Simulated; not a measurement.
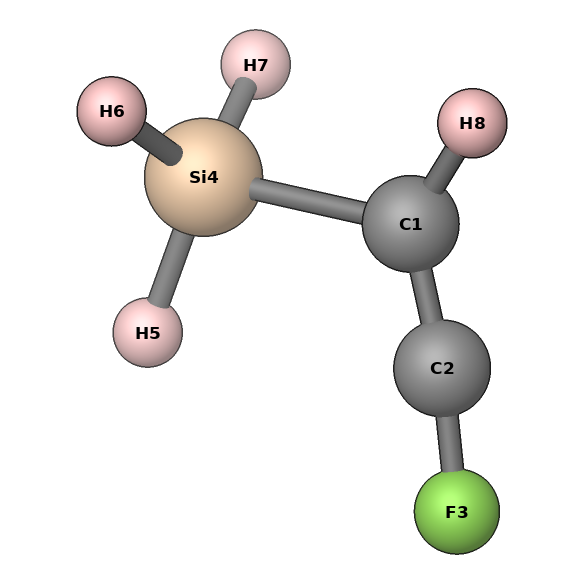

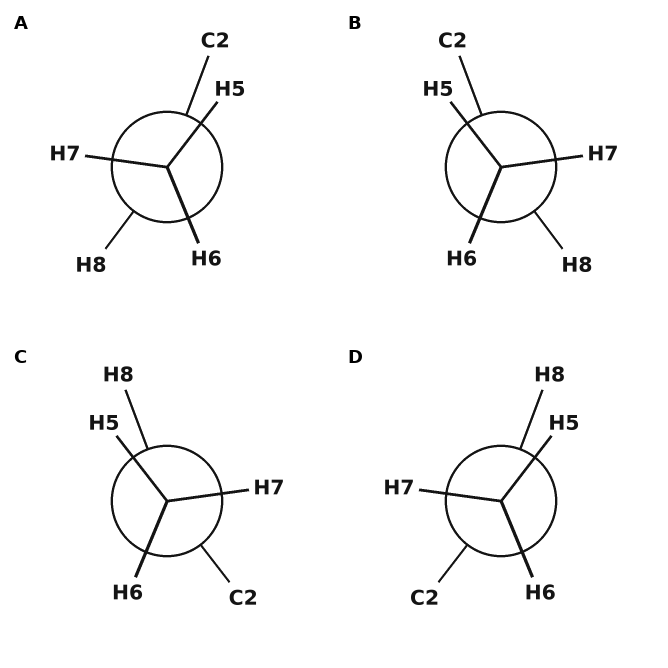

Distant atoms are faded towards the background colour. Bonds that would overlap in a projection are set slightly apart. State: charge +1, singlet. The geometry was computed by an optimisation with PBE-D4/def2-SVP. No frequency run is at hand to confirm it as a minimum.

Which Newman projection shows the view along Si4–C1, with Si4 in front?

B. The torsion angle H5–Si4–C1–C2 is 0°, synperiplanar (eclipsed).

Timing: the run behind this (8 atoms in its input) took 19 s of wall time on 2 threads of Intel Xeon Platinum 8488C. The host was shared, and the program was a development build.
